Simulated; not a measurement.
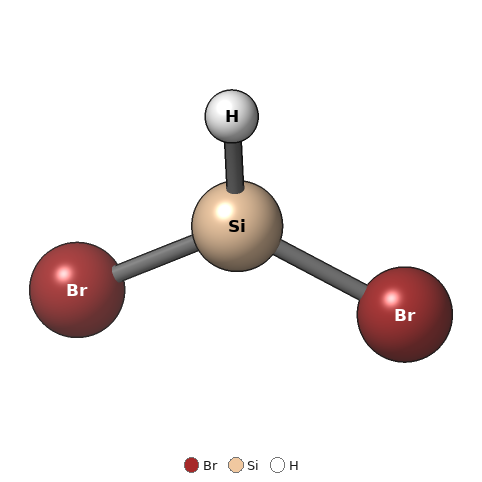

Charge +1, singlet. The computed structure is the end point of a PBE0-D4/def2-TZVP optimisation. No frequency run is at hand to confirm it as a minimum. Method: RKS PBE0-D4/def2-TZVPP.

What does the calculation give?

The species is Br2HSi(+) (`Br[SiH+]Br`).
- HOMO energy (Kohn–Sham orbital): −14.70 eV
- LUMO energy (Kohn–Sham orbital): −8.72 eV
- HOMO–LUMO gap: 5.98 eV

Time and hardware: the PBE0-D4/def2-TZVPP run behind this (4 atoms in its input) took 2.5 s on 2 threads of Arm Neoverse V2. The host was shared, and the program was a development build.
